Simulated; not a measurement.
## 1T-SbSI monolayer in a perpendicular field

What dipole does a perpendicular field induce in the 1T-SbSI monolayer, and does the gap follow? A positive field points along +c.

Method: plane-wave DFT, PBE-D3(BJ), built-in PAW (set soft_1); PAW set soft_1, in the first sound run; inputs show where later runs differ.

**1. Set-up**

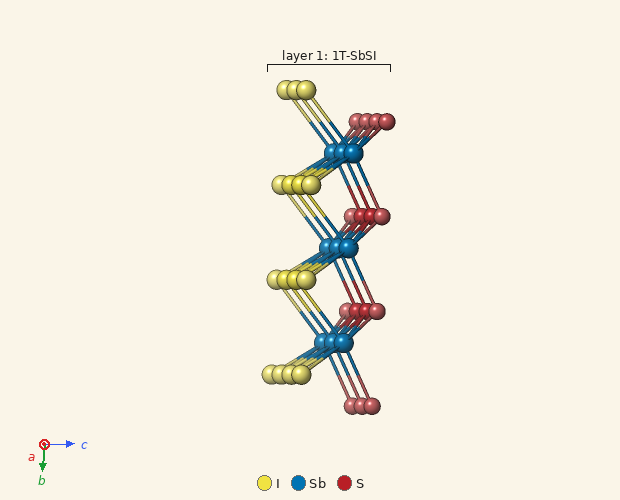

The starting structure, seen from the side, with the c axis across the page (iodine yellow, antimony blue, sulfur red). 2×2×1 cells are drawn. Some periodic images of atoms are drawn too.

The cell holds 3 atoms: 1 I, 1 Sb and 1 S. Cell: a = 4.137 Å, b = 4.137 Å, c = 36.772 Å, α = 90.0°, β = 90.0°, γ = 120.0°. Vacuum lies along c.

**2. Relaxing the slab**

The starting cell is a guess, so the in-plane lattice and the atoms are relaxed first, with the slab cut off from its images along the normal.

input.yaml reads:

```yaml
crystal:
  lattice:
    - [4.137, 0.0, 0.0]
    - [-2.0685, 3.5827470955, 0.0]
    - [0.0, 0.0, 36.7719264483]
  atoms:
    - { symbol: I, position: [0.6666666667, 0.3333333333, 0.4609494698] }
    - { symbol: Sb, position: [0.0, 0.0, 0.5097938754] }
    - { symbol: S, position: [0.3333333333, 0.6666666667, 0.5390505302] }
  periodic: [true, true, false]
kpoints:
  mp_grid: { grid: [12, 12, 1] }
hamiltonian:
  xc: pbe
  dispersion: d3bj
  pseudopotentials: { kind: paw, paw: { folder: soft_1 } }
scf:
  occupations: { method: fermi_dirac, width: 0.05 }
  convergence: { dr2_threshold: 1.0e-09 }
relax:
  f_tol: 0.004
  max_steps: 90
  cell: {}
output:
  write_potential: true
  write_density: true
  volumetric_format: npy
```

Started as:

```sh
dft run input.yaml --threads 4 --pin off --max-ram 6144MiB --backend cpu --events-out ev --progress --plain --runs-dir out
```

Numbers of over 12 decimals in the logs are rounded to 6 here.

What it wrote:

```text
Warning: relax.cell: scf.convergence.dr2_threshold = 1e-9 eV is looser than the 1.81064852721e-10 eV advised for a relaxation that steers and ends on the stress (1e-10 eV for each atom of the cell: 3, times the square of relax.cell.stress_2d_tol = 0.05 N/m over 12.9 Å (the atoms' height at the walk's start and 5 Å past either face), 3.884e-2 GPa, over a crystal's default 0.05). What an SCF threshold leaves in a stress goes as its square root, and in the free energy as the threshold itself, and one threshold admits the most on a small cell: [figures from the program's tests cut] Set scf.convergence.dr2_threshold to 1.81064852721e-10 eV or tighter. [rest of the remark cut]
Engine: dft, aarch64-unknown-linux-gnu
Pseudopotentials: kind: paw
Pseudopotential: I, paw, valence charge 17, recommended cutoff 420 eV (normal), soft_1/I.paw
Pseudopotential: Sb, paw, valence charge 15, recommended cutoff 420 eV (normal), soft_1/Sb.paw
Pseudopotential: S, paw, valence charge 6, recommended cutoff 420 eV (normal), soft_1/S.paw
Functional definition: PBE
  parameter kappa = 0.804
  parameter beta = 0.066725
  exchange = pbe_x(kappa = kappa, mu = beta*pi^2/3)
  correlation = pbe_c(beta = beta)
Crystal: 3 atoms, lattice volume = 545.027 Å³
Basis set: ecut = 420 eV, 10515 PW (Γ), exchange–correlation on 60×60×500 points (8 copies of the dense FFT grid, shifted against one another)
Bands: 23, of which v1, the nominal top of the filled ones, is band 19 counted from 1 (18 counted from 0)
Symmetry: 6 space group operations
Space group: P3m1 (ITA 156), of the structure as read, at distance tolerance 8.2e-5 Å
k-points: 19 of 144 (time reversal used)
Non-local potential: I, projectors of the file, l = 0: 2, l = 1: 2, l = 2: 2, l = 3: 1
Non-local potential: Sb, projectors of the file, l = 0: 2, l = 1: 2, l = 2: 2, l = 3: 1
Non-local potential: S, projectors of the file, l = 0: 2, l = 1: 2, l = 2: 1
PAW form: soft (Blöchl's): semilocal exchange-correlation on the pseudo side does not see the compensation charge
PAW one-centre angular grid: I, 590 points (default); XC on 64 Gauss nodes
PAW one-centre angular grid: Sb, 590 points (default); XC on 64 Gauss nodes
PAW one-centre angular grid: S, 110 points (default); XC on 64 Gauss nodes
Initial density: superposition of atomic densities (neutral atoms: chi_scale 0, normalization atom)
Initial wavefunctions: pseudopotential atomic-orbital guess
Functional: x = pbe(κ = 0.804, μ = 0.219515), c = pbe(β = 0.066725)
SCF iter   1: F=—  HF=-14901.366572 eV  |F-HF|=—  |Δ(HF+E_count)|=         —  Δρ=1.30e-2  dr2=2.59e0  ethr=3.10e-3  ⟨swp⟩=17.6  Hψ=3806  notcnv=0
preconditioner: auto → Resta (q_TF=auto, 1.750 Å⁻¹)  ε∞=1.5  [insulator: Δε(μ)=1.372 eV  Ē_g=9.396 eV  σ=0.050 eV  W_gap=1.00  n_scr=20 (ndim 8)  ℏωp=6.7 eV  f_vac=0.810  D(μ)=0.00/eV (n_scr^D=0)  ε∞_Penn≈1.5  vacuum switching on, ρ_ref=6.4e-3 e/Å³]
SCF iter   2: F=—  HF=-14901.426670 eV  |F-HF|=—  |Δ(HF+E_count)|=   6.01e-2  Δρ=1.16e-2  dr2=6.02e0  ethr=3.10e-3  ⟨swp⟩=5.8  Hψ=1166  notcnv=0  recentre
SCF iter   3: F=—  HF=-14900.934951 eV  |F-HF|=—  |Δ(HF+E_count)|=   4.92e-1  Δρ=6.35e-3  dr2=9.67e-1  ethr=3.10e-3  ⟨swp⟩=5.7  Hψ=1084  notcnv=0
SCF iter   4: F=—  HF=-14900.808852 eV  |F-HF|=—  |Δ(HF+E_count)|=   1.26e-1  Δρ=2.42e-3  dr2=2.55e-2  ethr=2.54e-3  ⟨swp⟩=3.7  Hψ=750  notcnv=0
SCF iter   5: F=—  HF=-14900.809121 eV  |F-HF|=—  |Δ(HF+E_count)|=   2.69e-4  Δρ=8.36e-4  dr2=4.97e-3  ethr=6.70e-5  ⟨swp⟩=3.3  Hψ=964  notcnv=0
SCF iter   6: F=—  HF=-14900.808290 eV  |F-HF|=—  |Δ(HF+E_count)|=   8.31e-4  Δρ=2.12e-4  dr2=3.78e-4  ethr=1.31e-5  ⟨swp⟩=3.3  Hψ=788  notcnv=0
SCF iter   7: F=—  HF=-14900.808310 eV  |F-HF|=—  |Δ(HF+E_count)|=   2.02e-5  Δρ=6.73e-5  dr2=2.90e-5  ethr=9.95e-7  ⟨swp⟩=2.8  Hψ=709  notcnv=0
SCF iter   8: F=—  HF=-14900.808313 eV  |F-HF|=—  |Δ(HF+E_count)|=   3.61e-6  Δρ=2.25e-5  dr2=3.58e-6  ethr=7.63e-8  ⟨swp⟩=2.8  Hψ=779  notcnv=0
SCF iter   9: F=—  HF=-14900.808302 eV  |F-HF|=—  |Δ(HF+E_count)|=   1.10e-5  Δρ=5.42e-6  dr2=2.45e-7  ethr=9.41e-9  ⟨swp⟩=2.7  Hψ=721  notcnv=0
SCF iter  10: F=—  HF=-14900.808302 eV  |F-HF|=—  |Δ(HF+E_count)|=   5.08e-8  Δρ=9.91e-7  dr2=2.19e-8  ethr=6.44e-10  ⟨swp⟩=3.4  Hψ=848  notcnv=0
SCF iter  11: F=-14900.808302 eV  HF=-14900.808302 eV  |F-HF|=4.00e-11  |Δ(HF+E_count)|=   5.33e-9  Δρ=2.77e-7  dr2=4.17e-10  ethr=2.63e-12  ⟨swp⟩=11.1  Hψ=3911  notcnv=0
SCF 1 converged in 11 iterations: F = -14900.808302 eV  dr2 = 4.17e-10
  greatest PAW one-centre occupation: 0.999 electrons in one spin orbital (limit 2), on the I atom at site 0 (counted from 0), in its partial waves of l = 2
relax step   1: F+E_penalty+E_count = -14900.80830249 eV  Δ(F+E_penalty+E_count) = +0.000e0 eV  max|allowed force component| = 1.819e0 eV/Å  Δτ_max = 0.0000 Å  P = +2.384 N/m  Ω = 545.027 Å³  fix = [c, alpha, beta]  reactions: c +0.000 N/m  (11 SCF iters, accepted)
Crystal: 3 atoms, lattice volume = 547.289 Å³
Initial density: handed on by an earlier stage of this run
Initial wavefunctions: those handed on with the density
iter 1 solved again at ethr=8.21e-4 eV; its pass at ethr=3.10e-3 eV (dr2=3.12e-1 eV) is discarded
SCF iter   1: F=—  HF=-14901.175484 eV  |F-HF|=—  |Δ(HF+E_count)|=         —  Δρ=2.90e-3  dr2=3.31e-1  ethr=8.21e-4  ⟨swp⟩=1.9  Hψ=3313  notcnv=0
preconditioner: auto → Resta (q_TF=auto, 1.749 Å⁻¹)  ε∞=1.6  [insulator: Δε(μ)=1.415 eV  Ē_g=8.783 eV  σ=0.050 eV  W_gap=1.00  n_scr=20 (ndim 8)  ℏωp=6.7 eV  f_vac=0.804  D(μ)=0.00/eV (n_scr^D=0)  ε∞_Penn≈1.6  vacuum switching on, ρ_ref=5.6e-3 e/Å³]
SCF iter   2: F=—  HF=-14901.322807 eV  |F-HF|=—  |Δ(HF+E_count)|=   1.47e-1  Δρ=5.69e-3  dr2=2.18e0  ethr=8.21e-4  ⟨swp⟩=5.9  Hψ=1318  notcnv=0  recentre
SCF iter   3: F=—  HF=-14901.142178 eV  |F-HF|=—  |Δ(HF+E_count)|=   1.81e-1  Δρ=1.53e-3  dr2=3.55e-2  ethr=8.21e-4  ⟨swp⟩=5.1  Hψ=1110  notcnv=0
SCF iter   4: F=—  HF=-14901.137801 eV  |F-HF|=—  |Δ(HF+E_count)|=   4.38e-3  Δρ=3.51e-4  dr2=9.58e-4  ethr=9.34e-5  ⟨swp⟩=3.6  Hψ=771  notcnv=0
SCF iter   5: F=—  HF=-14901.137603 eV  |F-HF|=—  |Δ(HF+E_count)|=   1.98e-4  Δρ=1.68e-4  dr2=1.21e-4  ethr=2.52e-6  ⟨swp⟩=3.7  Hψ=858  notcnv=0
SCF iter   6: F=—  HF=-14901.137615 eV  |F-HF|=—  |Δ(HF+E_count)|=   1.14e-5  Δρ=5.01e-5  dr2=3.46e-5  ethr=3.19e-7  ⟨swp⟩=2.5  Hψ=837  notcnv=0
SCF iter   7: F=—  HF=-14901.137598 eV  |F-HF|=—  |Δ(HF+E_count)|=   1.71e-5  Δρ=1.98e-5  dr2=2.26e-6  ethr=9.10e-8  ⟨swp⟩=3.2  Hψ=716  notcnv=0
SCF iter   8: F=—  HF=-14901.137587 eV  |F-HF|=—  |Δ(HF+E_count)|=   1.02e-5  Δρ=5.27e-6  dr2=3.49e-7  ethr=5.96e-9  ⟨swp⟩=3.1  Hψ=755  notcnv=0
[...]
SCF iter   7: F=—  HF=-14901.197135 eV  |F-HF|=—  |Δ(HF+E_count)|=   2.53e-5  Δρ=6.96e-6  dr2=6.47e-7  ethr=2.94e-8  ⟨swp⟩=3.4  Hψ=823  notcnv=0
SCF iter   8: F=—  HF=-14901.197120 eV  |F-HF|=—  |Δ(HF+E_count)|=   1.50e-5  Δρ=2.48e-6  dr2=3.93e-8  ethr=1.70e-9  ⟨swp⟩=3.1  Hψ=777  notcnv=0
SCF iter   9: F=—  HF=-14901.197120 eV  |F-HF|=—  |Δ(HF+E_count)|=   2.45e-8  Δρ=6.11e-7  dr2=1.24e-9  ethr=1.03e-10  ⟨swp⟩=3.2  Hψ=853  notcnv=0
SCF iter  10: F=-14901.197120 eV  HF=-14901.197120 eV  |F-HF|=9.82e-11  |Δ(HF+E_count)|=   3.21e-9  Δρ=1.01e-7  dr2=7.13e-11  ethr=2.63e-12  ⟨swp⟩=12.4  Hψ=3446  notcnv=0
SCF 3 converged in 10 iterations: F = -14901.197120 eV  dr2 = 7.13e-11
relax step   3: F+E_penalty+E_count = -14901.19712035 eV  Δ(F+E_penalty+E_count) = -5.953e-2 eV  max|allowed force component| = 2.060e-1 eV/Å  Δτ_max = 0.1271 Å  P = -0.846 N/m  Ω = 531.453 Å³  energy of the carried Pulay correction = +2.257e-4 eV  fix = [c, alpha, beta]  reactions: c +0.000 N/m  (10 SCF iters, accepted)
[...]
relax step   4: F+E_penalty+E_count = -14901.20680084 eV  Δ(F+E_penalty+E_count) = -9.680e-3 eV  max|allowed force component| = 7.988e-2 eV/Å  Δτ_max = 0.0220 Å  P = -0.445 N/m  Ω = 522.788 Å³  energy of the carried Pulay correction = +3.728e-4 eV  fix = [c, alpha, beta]  reactions: c +0.000 N/m  (9 SCF iters, accepted)
[...]
relax step   5: F+E_penalty+E_count = -14901.20907556 eV  Δ(F+E_penalty+E_count) = -2.275e-3 eV  max|allowed force component| = 4.470e-2 eV/Å  Δτ_max = 0.0002 Å  P = -0.101 N/m  Ω = 518.102 Å³  energy of the carried Pulay correction = +4.534e-4 eV  fix = [c, alpha, beta]  reactions: c +0.000 N/m  (8 SCF iters, accepted)
[...]
relax step   6: F+E_penalty+E_count = -14901.20941781 eV  Δ(F+E_penalty+E_count) = -3.423e-4 eV  max|allowed force component| = 6.892e-3 eV/Å  Δτ_max = 0.0064 Å  P = +0.003 N/m  Ω = 515.915 Å³  energy of the carried Pulay correction = +4.912e-4 eV  fix = [c, alpha, beta]  reactions: c +0.000 N/m  (8 SCF iters, accepted)
[...]
relax step   7: F+E_penalty+E_count = -14901.20942027 eV  Δ(F+E_penalty+E_count) = -2.459e-6 eV  max|allowed force component| = 3.302e-4 eV/Å  Δτ_max = 0.0005 Å  P = +0.001 N/m  Ω = 515.937 Å³  energy of the carried Pulay correction = +4.909e-4 eV  fix = [c, alpha, beta]  reactions: c +0.000 N/m  (7 SCF iters, accepted)
Basis set: ecut = 420 eV, 10107 PW (Γ), exchange–correlation on 54×54×500 points (8 copies of the dense FFT grid, shifted against one another)
Initial wavefunctions: pseudopotential atomic-orbital guess (no wavefunctions were taken with the density)
iter 1 solved again at ethr=4.85e-6 eV; its pass at ethr=3.10e-3 eV (dr2=1.84e-3 eV) is discarded
SCF iter   1: F=—  HF=-14901.209027 eV  |F-HF|=—  |Δ(HF+E_count)|=         —  Δρ=1.89e-5  dr2=5.52e-7  ethr=4.85e-6  ⟨swp⟩=5.3  Hψ=5252  notcnv=0
eigensolver tolerance schedule: the retry pair's looser diagonalisation over-reported the residual by 3334.76 of it (diagonalisation noise at an unbounded share of the residual, at the tolerance the schedule requests for it); recorded, not acted on — ethr = c·dr2/N_el stays at c = 1.0e-1
preconditioner: auto → Resta (q_TF=auto, 1.766 Å⁻¹)  ε∞=1.6  [insulator: Δε(μ)=1.645 eV  Ē_g=8.686 eV  σ=0.050 eV  W_gap=1.00  n_scr=20 (ndim 8)  ℏωp=6.9 eV  f_vac=0.797  D(μ)=0.00/eV (n_scr^D=0)  ε∞_Penn≈1.6  vacuum switching on, ρ_ref=5.5e-3 e/Å³]
SCF iter   2: F=—  HF=-14901.208990 eV  |F-HF|=—  |Δ(HF+E_count)|=   3.68e-5  Δρ=8.29e-6  dr2=3.01e-7  ethr=1.45e-9  ⟨swp⟩=5.1  Hψ=1478  notcnv=0
SCF iter   3: F=—  HF=-14901.208990 eV  |F-HF|=—  |Δ(HF+E_count)|=   2.38e-7  Δρ=6.43e-6  dr2=1.75e-6  ethr=7.92e-10  ⟨swp⟩=3.2  Hψ=895  notcnv=0  recentre
SCF iter   4: F=—  HF=-14901.208990 eV  |F-HF|=—  |Δ(HF+E_count)|=   1.08e-7  Δρ=2.82e-6  dr2=1.13e-7  ethr=7.92e-10  ⟨swp⟩=2.5  Hψ=599  notcnv=0
SCF iter   5: F=—  HF=-14901.208990 eV  |F-HF|=—  |Δ(HF+E_count)|=   8.21e-9  Δρ=1.15e-6  dr2=2.36e-9  ethr=2.96e-10  ⟨swp⟩=1.9  Hψ=560  notcnv=0
SCF iter   6: F=-14901.208990 eV  HF=-14901.208990 eV  |F-HF|=2.36e-10  |Δ(HF+E_count)|=   3.17e-9  Δρ=3.60e-7  dr2=1.82e-10  ethr=2.63e-12  ⟨swp⟩=17.8  Hψ=3938  notcnv=0
SCF 8 converged in 6 iterations: F = -14901.208990 eV  dr2 = 1.82e-10
relax step   8: F+E_penalty+E_count = -14901.20898991 eV  Δ(F+E_penalty+E_count) = +4.304e-4 eV  max|allowed force component| = 4.613e-4 eV/Å  Δτ_max = 0.0000 Å  P = -0.001 N/m  Ω = 515.937 Å³  fix = [c, alpha, beta]  reactions: c -0.000 N/m  stress off target by 6.14e-4 N/m on what of the cell is left free  SCF on the basis re-selected at this cell (its energy is not comparable with the rows above)  (6 SCF iters)
basis re-selected at this cell: Δ(F+E_penalty+E_count) = +4.304e-4 eV, ΔP = -0.001 N/m vs the last step (what re-selecting the basis moved, of the pressure what is left beyond the Pulay correction that the steps carried, after the strain that the cell walked since its last selection, with what the two solves' SCF thresholds leave and, on support functions, any second-order correction that the steps lacked; it is no measure of the basis error at this ecutwfc). The dense FFT grid was sized anew with the basis: this SCF ran on 27×27×250 points, the steps before it on 30×30×250, so part of this shift can come from that change (see relax.cell in the input reference). [rest of the remark cut]
SCF converged after 6 iterations
Free energy (F): -14901.208990 eV
Harris-Foulkes:  -14901.208990 eV  (|F-HF|=2.36e-10)
Internal energy: -14901.208990 eV  (E = F + TS)
E sigma→0 (E₀):  -14901.208990 eV
Entropy (-TS):   -0.000000 eV (-0.000 meV/atom)
Fermi energy:    -4.954691 eV
--- Per-component energies (eV) ---
  E_band       = -1046.855175
  E_kinetic    = 424.175048
  E_local      = -74094.597456  (includes V_loc(G=0)·N_el)
  E_nonlocal   = 536.487303
  E_hartree    = 36528.552086
  E_xc         = -295.983129
  E_vxc        = -284.496748  (∫ρ·V_xc dr)
  E_paw        = -9930.214485  (= ΣΔE_a)
  E_vpaw       = -685.525412  (= ΣTr[D̂ρ^β])
  E_aug_tail   = -0.002350  (compensation charges beyond the density's cutoff)
  E_ewald      = 31931.145826
  E_disp       = -0.771832  (pairwise vdW)
  E_smearing   = -0.000000  (= −TS)
  E_closure    = -0.000000  (closes the sum)
  Σ components = -14901.208990   (vs F -14901.208990, Δ=0.00e0)
--- Forces (eV/Å), atoms counted from 1 ---
  atom   1  I      0.00000000     0.00000000    -0.00024001
  atom   2  Sb     0.00000000     0.00000000    -0.00022232
  atom   3  S     -0.00000000    -0.00000000     0.00046078
  max |Σ_I F_I| component: 1.54e-6 eV/Å
--- 2D stress c σ (N/m, compression-positive) ---
       -0.000614       0.000000       0.000000
        0.000000      -0.000614       0.000000
        0.000000       0.000000      -0.000000
  P = ½ c Tr σ = -0.0006 N/m
--- Band table (eV; the first three rows and the last of 19) ---
  k-point 0: bands = [... 15 lower, -7.7867, -6.4956, -6.3718, -6.3718, -4.2042, -3.5008, -3.5008, -0.6977]
  k-point 1: bands = [... 15 lower, -7.7099, -6.7787, -6.4007, -6.1490, -4.0359, -3.4496, -3.3823, -0.5937]
  k-point 2: bands = [... 15 lower, -7.7644, -7.3861, -6.4929, -5.8719, -4.0027, -3.0936, -2.9976, -0.3773]
  k-point 18: bands = [... 15 lower, -9.3738, -7.5425, -7.5190, -6.2641, -2.6607, -2.5728, -2.1413, 1.2947]
  the weakly bound empty levels are not read free of the cell's end (no_gap_told)
--- Relaxed structure (7 steps of the walk, 7 accepted, 1 SCFs on fresh bases) ---
  F+E_penalty+E_count = -14901.20898991 eV   max|allowed force component| = 4.613e-4 eV/Å   (the final SCF, on the basis selected at the relaxed cell)
  cell:  # Å, volume = 515.9373 Å³
    - [4.025084176073, 0.0, 0]
    - [-2.012542, 3.485825, 0]
    - [0, 0, 36.7719264483]
  atoms:
    - { symbol: I, position: [0.666667, 0.333333, 0.452255] }
    - { symbol: Sb, position: [0, 0, 0.510657] }
    - { symbol: S, position: [0.333333, 0.666667, 0.546882] }
```

It took 56 s on 4 threads of Arm Neoverse V1, shared host; peak memory 0.85 GiB.

Relaxation path:

| step | energy less that of the first step (eV) | largest force component (eV/Å) | volume (Å³) |
| --- | --- | --- | --- |
| 1 | 0.0000 | 1.8188 | 545.03 |
| 2 | -0.3293 | 0.5067 | 547.29 |
| 3 | -0.3888 | 0.2060 | 531.45 |
| 4 | -0.3985 | 0.0799 | 522.79 |
| 5 | -0.4008 | 0.0447 | 518.10 |
| 6 | -0.4011 | 0.0069 | 515.92 |
| 7 | -0.4011 | 0.0003 | 515.94 |
| 8* | -0.4007 | 0.0005 | 515.94 |

Relaxation steps marked * repeat the geometry before them on a plane-wave basis chosen anew for their cell, so energy and pressure can jump there.

The run keeps the 6 symmetry operations that it works with, so distortions that break them were not tested.

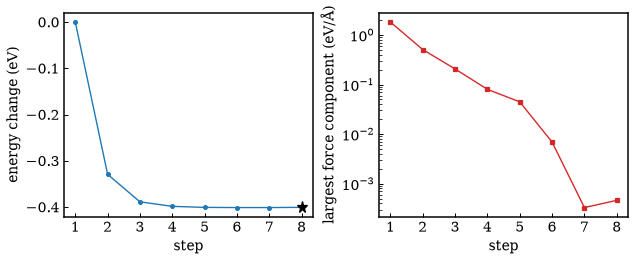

Energy and largest force along the relaxation. Stars mark steps on a basis chosen anew.

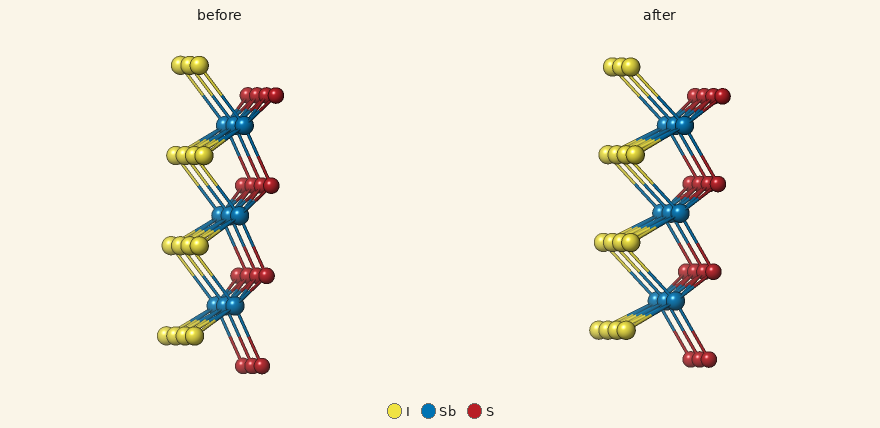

The structure before and after the relaxation, drawn at the same scale.

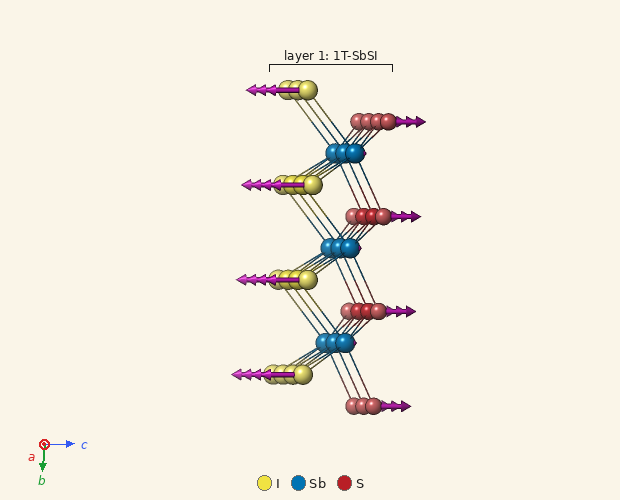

Displacements in the relaxation, exaggerated, measured against the changing cell; the longest in the cell stands for 0.32 Å. 2×2×1 cells are drawn. Some periodic images of atoms are drawn too.

| cell as run | before | after | change |
| --- | --- | --- | --- |
| a (Å) | 4.137 | 4.025 | -2.7 % |
| b (Å) | 4.137 | 4.025 | -2.7 % |

The atoms that moved most (Å, along periodic axes as changes of fractional coordinates times the final cell, across vacuum about the mean position):

| atom | dx | dy | dz | length |
| --- | --- | --- | --- | --- |
| I1 | 0.000 | 0.000 | -0.320 | 0.320 |
| S3 | 0.000 | 0.000 | 0.288 | 0.288 |
| Sb2 | 0.000 | 0.000 | 0.032 | 0.032 |

The relaxed structure:

```xyz
3
Lattice="4.0251 0.0000 0.0000 -2.0125 3.4858 0.0000 0.0000 0.0000 36.7719" Properties=species:S:1:pos:R:3
I     2.0125    1.1619   16.6303
Sb    0.0000    0.0000   18.7778
S     0.0000    2.3239   20.1099
```

The lattice constant a goes from 4.137 to 4.025 Å.

(Continued in part 2 of 4.)

[Logs are printed without paths, hosts, clocks, repeated set-up lines and the standing remarks that a program may print on its own settings, such as how far it seeks lower states.]

[Hosts, paths, dates, database ids (printed as entryN), source tags and the programs' standing remarks are cut or masked in the printed files.]

[Maps of the electrostatic potential energy from the program leave out the sawtooth potential of an applied field or a dipole correction, so their vacuum need not be flat; planar profiles and work functions include it.]
